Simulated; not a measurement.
**C2H6In (SMILES C[In]C): methods side by side**

C2H6In has 9 atoms, charge 0, and is taken as a doublet. SMILES: `C[In]C`. The shape was relaxed beforehand at wB97X-V/def2-SVP.

```xyz
9

C     0.4570    1.8147    0.1786
In    0.2802    0.0508   -1.1241
C    -0.4489   -1.8132   -0.2111
H    -0.5321    2.0430    0.6118
H     0.8261    2.7011   -0.3579
H     1.1486    1.5826    1.0069
H    -1.4528   -1.6378    0.2128
H    -0.5045   -2.6430   -0.9310
H     0.2264   -2.0983    0.6140
```

Quantity: the adiabatic ionisation energy (to the singlet cation, shapes relaxed at wB97X-V/def2-SVP, no zero-point term), in eV. The values are calculated.

```
                               level                    kind  program  value (eV)  less CCSD(T)/def2-TZVP  CPU time (all runs)
      UHF/def2-TZVP (core potential)            Hartree–Fock  unnamed        5.35                   -0.35                3.7 s
   USVWN5/def2-TZVP (core potential)                     LDA  unnamed        5.74                   +0.04                2.9 s
 U-r2SCAN/def2-TZVP (core potential)                meta-GGA  unnamed        5.81                   +0.11                 12 s
 UPBE0-D4/def2-TZVP (core potential)           global hybrid  unnamed        5.75                   +0.05                6.8 s
U-wB97M-V/def2-TZVP (core potential)  range-separated hybrid  unnamed        5.74                   +0.04                 23 s
  UB2PLYP/def2-TZVP (core potential)           double hybrid  unnamed        5.71                   +0.01                 12 s
  RPA@PBE/def2-TZVP (core potential)                     RPA  unnamed        6.00                   +0.30                 16 s
     UMP2/def2-TZVP (core potential)     perturbation theory  unnamed        5.59                   -0.11                  7 s
 UCCSD(T)/def2-TZVP (core potential)   coupled cluster or CI  unnamed        5.70                    0.00              2.5 min
```

Differences are taken from UCCSD(T)/def2-TZVP (core potential) for orientation; it has basis-set and higher-order errors of its own. Spin-orbit coupling, which can split open shells on such heavy atoms by tenths of an eV, is left out. The values span 5.35 to 6.00 eV. In the correlated wave-function rows the outer d shell of In is correlated, in sets not made for it. Times are those of the runs behind each value, whatever else they computed, on shared processors: orders of magnitude only.

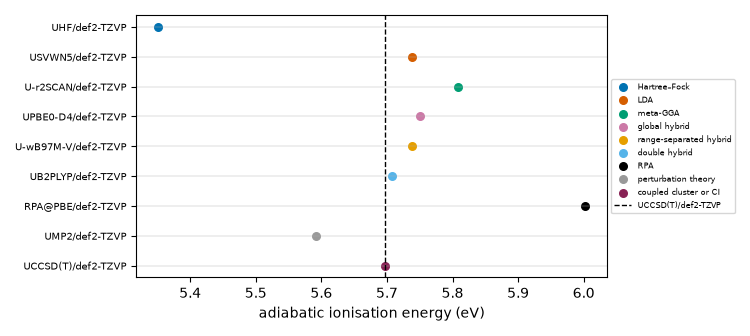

The values of the table, level by level.

Cost: 18 timed runs behind this (inputs of 9 atoms) needed 0.83 s to 2.3 min of wall time each (median 5 s), on one thread of AMD EPYC 9R14 (Zen 4). Launch command of the longest: `dft run run.yaml --threads 1 --pin off --max-ram 3480MiB --events-out events.jsonl --progress --plain --runs-dir runs`. The hosts were shared, and the program was a development build.
